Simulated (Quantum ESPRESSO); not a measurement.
# Mg2SO (invented, alpha-NaFeO2 type): band edges, effective masses and transport, part 2 of 6

Aim: where do the bands of Mg2SO (invented, alpha-NaFeO2 type) have their extrema, how heavy are electrons and holes, and what Seebeck coefficient follows?

Quantum ESPRESSO 7.5; DFT PBE, scalar-relativistic, plane waves, GBRV ultrasoft pseudopotentials.

So far, gap on the ground-state mesh (eV): step 2 (a first look on a coarse mesh) 3.13.

## (3) Relaxation

Band edges move by tens of meV for each per cent of volume, so cell and ions are relaxed before anything is read from the bands.

relax.in

```
&control
   calculation = 'vc-relax'
   prefix = 'x'
   outdir = './tmp'
   pseudo_dir = './pseudo'
   tprnfor = .true.
   tstress = .true.
   forc_conv_thr = 2.0d-05
   etot_conv_thr = 1.0d-07
   nstep = 40
/
&system
   ibrav = 0
   nat = 4
   ntyp = 3
   ecutwfc = 45.0
   ecutrho = 270.0
   occupations = 'fixed'
   nbnd = 18
/
&electrons
   conv_thr = 1.0d-11
   mixing_beta = 0.7
   electron_maxstep = 100
/
&ions
/
&cell
   press_conv_thr = 0.1
/
ATOMIC_SPECIES
 O      15.9990  O.upf
 S      32.0600  S.upf
 Mg     24.3050  Mg.upf
CELL_PARAMETERS angstrom
     1.654629951    0.955301047    5.403999000
    -1.654629951    0.955301047    5.403999000
     0.000000000   -1.910602095    5.403999000
ATOMIC_POSITIONS crystal
 O      0.000000000   0.000000000   0.000000000
 S      0.500000000   0.500000000   0.500000000
 Mg     0.250000000   0.250000000   0.250000000
 Mg     0.750000000   0.750000000   0.750000000
K_POINTS automatic
 9 9 9 0 0 0
```

Launch:

```sh
$ OMP_NUM_THREADS=1 mpirun -n 4 pw.x -nk 4 -in relax.in > relax.out
```

The log of the run:

```text
[banner, memory and clock lines left out]
Program PWSCF v.7.5

     Message from routine setup:
     using ibrav=0 with symmetry is DISCOURAGED, use correct ibrav instead

     G-vector sticks info

     bravais-lattice index     =            0
     lattice parameter (alat)  =      10.8315  a.u.
     unit-cell volume          =     345.8631 (a.u.)^3
     number of atoms/cell      =            4
     number of atomic types    =            3
     number of electrons       =        32.00
     number of Kohn-Sham states=           18
     kinetic-energy cutoff     =      45.0000  Ry
     charge density cutoff     =     270.0000  Ry
     scf convergence threshold =      1.0E-11
     mixing beta               =       0.7000
     number of iterations used =            8  plain     mixing
     energy convergence thresh.=      1.0E-07
     force convergence thresh. =      2.0E-05
     press convergence thresh. =      1.0E-01
     Exchange-correlation=  SLA  PW   PBX  PBC
                           (   1   4   3   4   0   0   0)
     nstep                     =           40

     celldm(1)=  10.831544  celldm(2)=   0.000000  celldm(3)=   0.000000
     celldm(4)=   0.000000  celldm(5)=   0.000000  celldm(6)=   0.000000

     crystal axes: (cart. coord. in units of alat)
               a(1) = (   0.288675   0.166667   0.942809 )
               a(2) = (  -0.288675   0.166667   0.942809 )
               a(3) = (   0.000000  -0.333333   0.942809 )

     reciprocal axes: (cart. coord. in units 2 pi/alat)
               b(1) = (  1.732051  1.000000  0.353553 )
               b(2) = ( -1.732051  1.000000  0.353553 )
               b(3) = (  0.000000 -2.000000  0.353553 )

     PseudoPot. # 1 for O  read from file:
     ./pseudo/O.upf
     Pseudo is Ultrasoft + core correction, Zval =  6.0
     Using radial grid of  737 points,  5 beta functions with:
                l(1) =   0
                l(2) =   0
                l(3) =   1
                l(4) =   1
                l(5) =   2
     Q(r) pseudized with  8 coefficients,  rinner =    0.900   0.900   0.900
                                                       0.900   0.900

     PseudoPot. # 2 for S  read from file:
     ./pseudo/S.upf
     Pseudo is Ultrasoft + core correction, Zval =  6.0
     Using radial grid of  907 points,  6 beta functions with:
                l(1) =   0
                l(2) =   0
                l(3) =   1
                l(4) =   1
                l(5) =   2
                l(6) =   2
     Q(r) pseudized with  8 coefficients,  rinner =    1.300   1.300   1.300
                                                       1.300   1.300

     PseudoPot. # 3 for Mg read from file:
     ./pseudo/Mg.upf
     Pseudo is Ultrasoft, Zval = 10.0
     Using radial grid of  821 points,  7 beta functions with:
                l(1) =   0
                l(2) =   0
                l(3) =   0
                l(4) =   1
                l(5) =   1
[...]
Q(r) pseudized with  8 coefficients,  rinner =    1.200   1.200   1.200
                                                       1.200   1.200

     atomic species   valence    mass     pseudopotential
     O                 6.00    15.99900     O ( 1.00)
     S                 6.00    32.06000     S ( 1.00)
     Mg               10.00    24.30500     Mg( 1.00)

     12 Sym. Ops., with inversion, found

   Cartesian axes

     site n.     atom                  positions (alat units)
         1        O      tau(   1) = (   0.0000000   0.0000000   0.0000000  )
         2        S      tau(   2) = (   0.0000000  -0.0000000   1.4142136  )
         3        Mg     tau(   3) = (   0.0000000  -0.0000000   0.7071068  )
         4        Mg     tau(   4) = (  -0.0000000  -0.0000000   2.1213204  )

     number of k points=    85
                       cart. coord. in units 2pi/alat
        k(    1) = (   0.0000000   0.0000000   0.0000000), wk =   0.0027435
        k(    2) = (   0.0000000  -0.2222222   0.0392837), wk =   0.0164609
        k(    3) = (   0.0000000  -0.4444445   0.0785674), wk =   0.0164609
        k(    4) = (   0.0000000  -0.6666667   0.1178511), wk =   0.0164609
        k(    5) = (   0.0000000  -0.8888889   0.1571348), wk =   0.0164609
        k(    6) = (  -0.1924501  -0.1111111   0.0785674), wk =   0.0164609
        k(    7) = (  -0.1924501  -0.3333333   0.1178511), wk =   0.0329218
        k(    8) = (  -0.1924501  -0.5555556   0.1571348), wk =   0.0329218
        k(    9) = (  -0.1924501  -0.7777778   0.1964185), wk =   0.0329218
        k(   10) = (  -0.1924501   1.0000000  -0.1178511), wk =   0.0329218
        k(   11) = (  -0.1924501   0.7777778  -0.0785674), wk =   0.0329218
        k(   12) = (  -0.1924501   0.5555556  -0.0392837), wk =   0.0329218
        k(   13) = (  -0.1924501   0.3333333   0.0000000), wk =   0.0164609
        k(   14) = (  -0.3849002  -0.2222222   0.1571348), wk =   0.0164609
        k(   15) = (  -0.3849002  -0.4444445   0.1964185), wk =   0.0329218
        k(   16) = (  -0.3849002  -0.6666667   0.2357023), wk =   0.0329218
[...]
Dense  grid:    25925 G-vectors     FFT dimensions: (  60,  60,  60)

     Smooth grid:    14149 G-vectors     FFT dimensions: (  48,  48,  48)

     Check: negative core charge=   -0.000002

     Initial potential from superposition of free atoms

     starting charge      31.3995, renormalised to      32.0000
     Starting wfcs are   18 randomized atomic wfcs

     per-process dynamical memory:    54.3 Mb

     Self-consistent Calculation

     iteration #  1     ecut=    45.00 Ry     beta= 0.70
     Davidson diagonalization with overlap
     ethr =  1.00E-02,  avg # of iterations =  5.7

     total energy              =    -307.12698377 Ry
     estimated scf accuracy    <       0.60499899 Ry

     iteration #  2     ecut=    45.00 Ry     beta= 0.70
     Davidson diagonalization with overlap
     ethr =  1.89E-03,  avg # of iterations =  3.5

     total energy              =    -307.18223362 Ry
     estimated scf accuracy    <       0.93596233 Ry

     iteration #  3     ecut=    45.00 Ry     beta= 0.70
     Davidson diagonalization with overlap
     ethr =  1.89E-03,  avg # of iterations =  2.9

     total energy              =    -307.38287954 Ry
     estimated scf accuracy    <       0.03230601 Ry

     iteration #  4     ecut=    45.00 Ry     beta= 0.70
     Davidson diagonalization with overlap
     ethr =  1.01E-04,  avg # of iterations =  3.6

     total energy              =    -307.38702327 Ry
     estimated scf accuracy    <       0.00177746 Ry

     iteration #  5     ecut=    45.00 Ry     beta= 0.70
[...]
estimated scf accuracy    <       0.00000199 Ry

     iteration #  7     ecut=    45.00 Ry     beta= 0.70
     Davidson diagonalization with overlap
     ethr =  6.21E-09,  avg # of iterations =  3.5

     total energy              =    -307.44118333 Ry
     estimated scf accuracy    <       0.00000135 Ry

     iteration #  8     ecut=    45.00 Ry     beta= 0.70
     Davidson diagonalization with overlap
     ethr =  4.21E-09,  avg # of iterations =  2.1

     total energy              =    -307.44118358 Ry
     estimated scf accuracy    <          4.2E-09 Ry

     iteration #  9     ecut=    45.00 Ry     beta= 0.70
     Davidson diagonalization with overlap
     ethr =  1.30E-11,  avg # of iterations =  5.8

     total energy              =    -307.44118359 Ry
     estimated scf accuracy    <          4.2E-10 Ry

     iteration # 10     ecut=    45.00 Ry     beta= 0.70
     Davidson diagonalization with overlap
     ethr =  1.32E-12,  avg # of iterations =  2.0

     total energy              =    -307.44118359 Ry
     estimated scf accuracy    <          1.2E-10 Ry

     iteration # 11     ecut=    45.00 Ry     beta= 0.70
     Davidson diagonalization with overlap
     ethr =  3.76E-13,  avg # of iterations =  2.0

     total energy              =    -307.44118359 Ry
     estimated scf accuracy    <          1.6E-12 Ry

     iteration # 12     ecut=    45.00 Ry     beta= 0.70
     Davidson diagonalization with overlap
     ethr =  1.00E-13,  avg # of iterations =  1.9

     total energy              =    -307.44118359 Ry
     estimated scf accuracy    <          5.2E-13 Ry

     iteration # 13     ecut=    45.00 Ry     beta= 0.70
     Davidson diagonalization with overlap
     ethr =  1.00E-13,  avg # of iterations =  1.0

     End of self-consistent calculation

          k = 0.0000 0.0000 0.0000 (  1889 PWs)   bands (ev):

[...]
k = 0.0000-0.2185 0.0383 (  1867 PWs)   bands (ev):

[...]
k = 0.0000-0.4371 0.0766 (  1863 PWs)   bands (ev):

[...]
k = 0.0000-0.8741 0.1531 (  1879 PWs)   bands (ev):

[...]
k =-0.1893 0.7649-0.0766 (  1866 PWs)   bands (ev):

[...]
k =-0.1893 0.5463-0.0383 (  1871 PWs)   bands (ev):

[...]
k =-0.3785 1.0926-0.0766 (  1867 PWs)   bands (ev):

[...]
k =-0.3785 0.8741-0.0383 (  1865 PWs)   bands (ev):

[...]
k =-0.5678 1.2019-0.0383 (  1877 PWs)   bands (ev):

[...]
k = 0.0000-0.2185 0.1531 (  1872 PWs)   bands (ev):

[...]
k = 0.0000-0.4371 0.1914 (  1869 PWs)   bands (ev):

[...]
k = 0.0000-0.6556 0.2297 (  1878 PWs)   bands (ev):

[...]
k =-0.0000 1.0926-0.0766 (  1871 PWs)   bands (ev):

[...]
k =-0.0000 0.8741-0.0383 (  1864 PWs)   bands (ev):

[...]
k = 0.0000 0.6556 0.0000 (  1879 PWs)   bands (ev):

[...]
k = 0.0000 0.4371 0.0383 (  1861 PWs)   bands (ev):

[...]
k =-0.1893 1.2019-0.0383 (  1876 PWs)   bands (ev):

[...]
k = 0.9463 0.1093-0.1914 (  1873 PWs)   bands (ev):

[...]
k = 0.7570 0.4371-0.1914 (  1878 PWs)   bands (ev):

[...]
k = 0.7570 0.2185-0.1531 (  1868 PWs)   bands (ev):

[...]
k = 0.5678 0.3278-0.1149 (  1870 PWs)   bands (ev):

[...]
k =-0.0000-0.0000 0.2297 (  1864 PWs)   bands (ev):

[...]
k =-0.0000-0.2185 0.2680 (  1874 PWs)   bands (ev):

[...]
k = 0.0000-0.4371 0.3063 (  1866 PWs)   bands (ev):

[...]
k = 0.0000 1.3112 0.0000 (  1875 PWs)   bands (ev):

[...]
k = 0.0000 1.0926 0.0383 (  1875 PWs)   bands (ev):

[...]
k = 0.0000 0.8741 0.0766 (  1878 PWs)   bands (ev):

[...]
k =-0.1893-0.1093 0.3063 (  1858 PWs)   bands (ev):

[...]
k =-0.1893-0.3278 0.3446 (  1875 PWs)   bands (ev):

[...]
k =-0.1893 0.9834 0.1149 (  1881 PWs)   bands (ev):

[...]
k =-0.3785-0.2185 0.3828 (  1866 PWs)   bands (ev):

[...]
k =-0.3785 1.5297 0.0766 (  1869 PWs)   bands (ev):

[...]
k =-0.3785 1.3112 0.1149 (  1867 PWs)   bands (ev):

[...]
k =-0.3785 1.0926 0.1531 (  1879 PWs)   bands (ev):

[...]
k = 1.1355 0.6556-0.2297 (  1866 PWs)   bands (ev):

[...]
k = 1.1355 0.4371-0.1914 (  1870 PWs)   bands (ev):

[...]
k = 0.9463 0.5463-0.1531 (  1884 PWs)   bands (ev):

[...]
k =-0.0000-0.0000 0.3446 (  1855 PWs)   bands (ev):

[...]
k = 0.0000-0.2185 0.3828 (  1874 PWs)   bands (ev):

[...]
k = 0.0000 1.5297 0.0766 (  1866 PWs)   bands (ev):

[...]
11.9602  13.9269

          k =-0.0000 1.3112 0.1149 (  1866 PWs)   bands (ev):

[...]
12.1292  13.2519

          k =-0.1893-0.1093 0.4211 (  1862 PWs)   bands (ev):

[...]
11.1380  14.2851

          k =-0.1893 1.6390 0.1149 (  1870 PWs)   bands (ev):

[...]
11.8490  13.9762

          k =-0.1893 1.4204 0.1531 (  1872 PWs)   bands (ev):

   -67.2832 -67.2817 -34.0685 -34.0598 -34.0507 -34.0472 -34.0458 -34.0424
    -9.7503  -4.4363   2.7451   3.8463   4.6652   5.1934   5.5422   6.8128
    12.4150  13.5572

          k = 1.3248 0.7649-0.1914 (  1859 PWs)   bands (ev):

   -67.2836 -67.2818 -34.0695 -34.0573 -34.0472 -34.0470 -34.0451 -34.0411
    -9.8404  -4.7597   2.9847   4.1104   4.9279   5.0901   5.9105   7.4398
    12.0661  13.7570

          k =-0.0000-0.0000 0.4594 (  1864 PWs)   bands (ev):

   -67.2842 -67.2819 -34.0713 -34.0524 -34.0446 -34.0446 -34.0405 -34.0405
    -9.9999  -5.2587   3.2933   4.3231   5.1523   5.1523   7.9691   7.9691
    10.8896  14.0301

          k =-0.0000 1.7482 0.1531 (  1876 PWs)   bands (ev):

   -67.2840 -67.2819 -34.0707 -34.0537 -34.0455 -34.0452 -34.0419 -34.0407
    -9.9550  -5.1297   3.3110   4.2259   5.0590   5.0890   7.2174   7.8004
    11.3323  14.0391

     highest occupied, lowest unoccupied level (ev):     8.0189    8.9850

!    total energy              =    -307.44118359 Ry
     estimated scf accuracy    <          3.5E-14 Ry

     The total energy is the sum of the following terms:
     one-electron contribution =    -196.59028255 Ry
     hartree contribution      =     104.30222859 Ry
     xc contribution           =     -49.88255471 Ry
     ewald contribution        =    -165.27057491 Ry

     convergence has been achieved in  13 iterations

     Forces acting on atoms (cartesian axes, Ry/au):

     atom    1 type  1   force =     0.00000000   -0.00000000   -0.00000000
     atom    2 type  2   force =     0.00000000   -0.00000000   -0.00000000
     atom    3 type  3   force =     0.00000000   -0.00000000    0.00000912
     atom    4 type  3   force =    -0.00000000    0.00000000   -0.00000912

     Total force =     0.000013     Total SCF correction =     0.000000

     Computing stress (Cartesian axis) and pressure

          total   stress  (Ry/bohr**3)                   (kbar)     P=       -0.43
  -0.00000273   0.00000000  -0.00000000           -0.40        0.00       -0.00
  -0.00000000  -0.00000273  -0.00000000           -0.00       -0.40       -0.00
   0.00000000  -0.00000000  -0.00000335            0.00       -0.00       -0.49

     XML data file, charge density, pseudopotentials, collected wavefunctions
```

The job ended after 5.5 min (4 MPI ranks of Arm Neoverse V1, shared host; peak memory 0.12 GiB).

Relaxation path:

```csv
step,energy less that of the first step (eV),largest force (eV/Å),volume (Å³)
1,0.0000,3.4644,51.25
2,-0.5078,1.8732,54.33
3,-0.6968,0.5543,55.74
4,-0.7213,0.0984,55.45
5,-0.7275,0.0450,54.84
6,-0.7290,0.0368,54.42
7,-0.7291,0.0079,54.35
8,-0.7292,0.0027,54.35
9,-0.7292,0.0042,54.37
10,-0.7292,0.0012,54.38
11,-0.7292,0.0001,54.38
12,-0.7308,0.0002,54.38
```

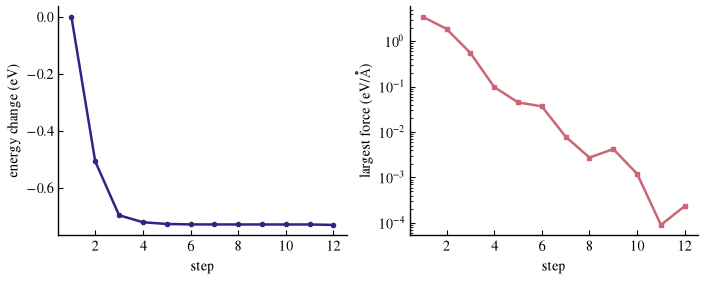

Energy and largest force along the relaxation.

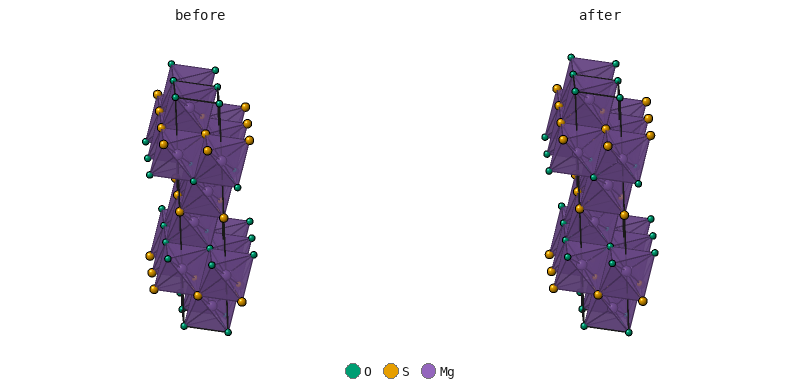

Before and after, at one scale. Bonds to atoms that aren't drawn are left out.

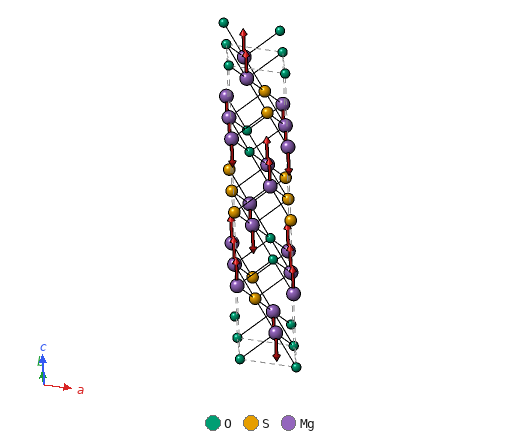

Displacements in the relaxation, exaggerated, measured against the changing cell; the longest in the cell stands for 0.19 Å. Bonds to atoms that aren't drawn are left out. 1×2×1 conventional cells are drawn. Some periodic images of atoms are drawn too.

| conventional cell, symmetrised | before | after | change |
| --- | --- | --- | --- |
| a (Å) | 3.309 | 3.365 | +1.7 % |
| b (Å) | 3.309 | 3.365 | +1.7 % |
| c (Å) | 16.212 | 16.636 | +2.6 % |
| volume (Å³/atom) | 12.81 | 13.60 | +6.1 % |

The atoms that moved most (Å, as changes of fractional coordinates times the final cell):

```csv
atom,dx,dy,dz,length
Mg4,0.000,0.000,-0.191,0.191
Mg3,0.000,0.000,0.191,0.191
```

This step gave:

```
free energy                  : -4182.9504 eV
energy per atom              : -1045.7376 eV
volume per atom              : 13.60 Å³
pressure                     : -0.04300 GPa
gap on the ground-state mesh : 0.9661 eV
```

The relaxation ends with a largest force of 2.3e-4 eV/Å.

[end of part 2 of 6]

[Launcher and loader lines and one remark on files are left out of these logs.]

[Logs are printed without paths, hosts, clocks, repeated set-up lines and the standing remarks that a program may print on its own settings, such as how far it seeks lower states.]

[Hosts, paths, dates, database ids (printed as entryN), source tags and the programs' standing remarks are cut or masked in the printed files.]
